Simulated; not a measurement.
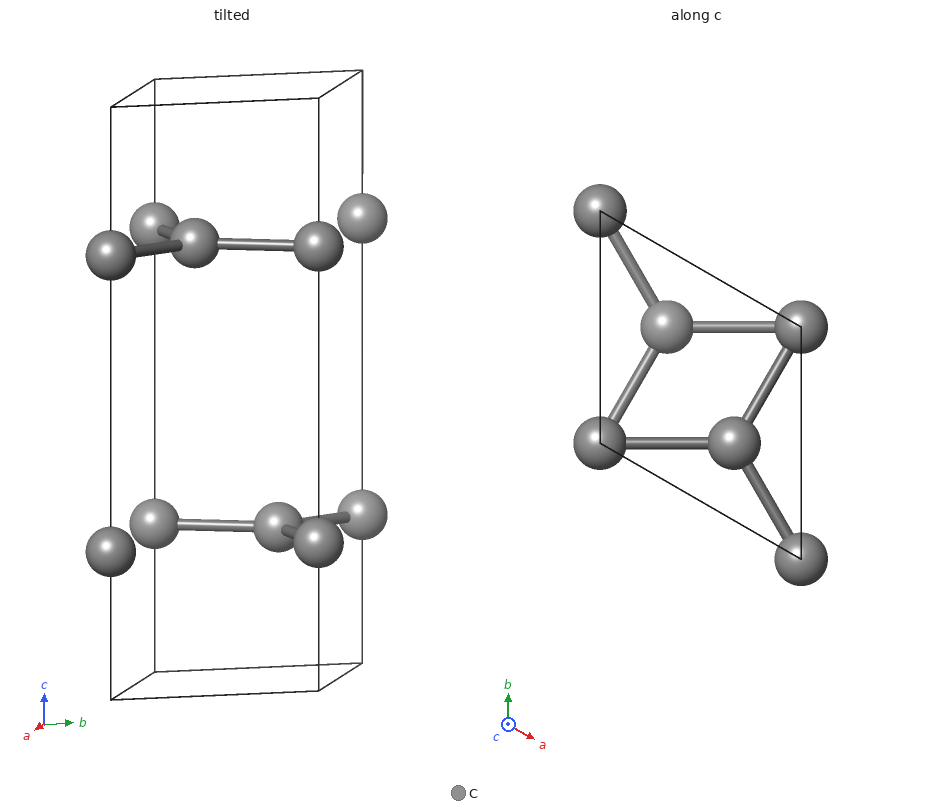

Drawn in the ball-and-stick manner and seen slightly off an axis and along the c axis. Atoms at the boundary of the conventional unit cell (the box) are drawn once for each face, edge or corner they touch.

C, space group P6_3/mmc (No. 194), a = 2.44 Å, b = 2.44 Å, c = 6.68 Å, α = 90.00°, β = 90.00°, γ = 120.00°.

All computed values are from DFT LDA, scalar-relativistic, plane waves, PAW. Settings: a basis cut at 420 eV, Brillouin-zone sampling on a 20×20×6 mesh, Gaussian smearing of 0.05 eV, no spin polarisation.

Question: What does the calculation say: metal or gapped?

Answer: A metal: bands cross the Fermi level.

Question: State the hydrostatic pressure.

Answer: The computed pressure is -0.1 GPa, close to zero.

It goes back to a structure type known for this element. Earlier steps of the study may have refined or changed the cell and positions. A calculation with the program used it as input.

Run time: the LDA single point behind this (4 atoms in its input) took 15 s (wall time) on 4 threads (processor not recorded). The program was a development build.
